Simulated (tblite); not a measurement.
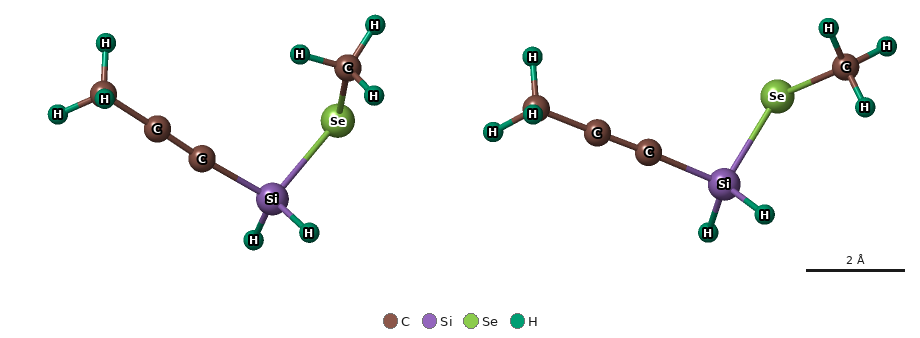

Two geometries of C₄H₈SeSi, drawn at one scale. One is the start of a relaxation, the other its converged end. The picture is a ball-and-stick view, seen at a tilt.

All numbers below come from GFN2-xTB geometry optimisation, gas phase (tblite 0.8.0). 

### Which geometry has the lower energy?

The left one is the relaxed one. An H atom moves most after the best rigid fit: 1.52 Å. Largest moves by element: H 1.52 Å, C 0.80 Å, Se 0.69 Å, Si 0.38 Å. Among the contacts that change: C–H 1.129 → 1.090 Å, C–Se 1.938 → 1.956 Å, C–C 1.461 → 1.444 Å, H–Si 1.475 → 1.465 Å. Bond angles that change, for instance: Si–Se–C 111.2° → 96.9°, Se–Si–H 112.3° → 104.8°, H–C–H 104.1° → 108.9°. Among other motions, groups turn about Se–Si by about 45°, C–Se by about 35°. After 149 geometry steps the energy has fallen by 26.8 kJ/mol. The run took 1.6 s on 1 thread of Arm Neoverse N1, on a shared host.
